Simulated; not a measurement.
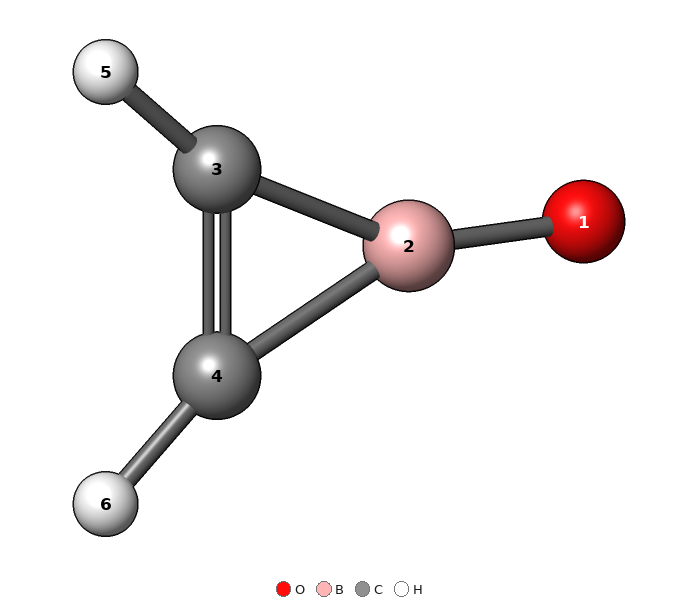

Atoms carry their numbers in the input. State: charge −1, singlet. The geometry was computed by an optimisation with PBE0-D4/def2-TZVPD. No frequency run is at hand to confirm it as a minimum.

Estimate the angles O1–B2–C3, C3–B2–C4, B2–C3–C4, B2–C3–H5, C4–C3–H5.

```json
{"angle": "O1–B2–C3", "degrees": "154.3"}
{"angle": "C3–B2–C4", "degrees": "51.3"}
{"angle": "B2–C3–C4", "degrees": "64.3"}
{"angle": "B2–C3–H5", "degrees": "163.5"}
{"angle": "C4–C3–H5", "degrees": "132.1"}
```

The PBE0-D4/def2-TZVPD relaxation behind this (6 atoms in its input) took 18 s (wall time) on 2 threads of Arm Neoverse V2. The host was shared, and the program was a development build.
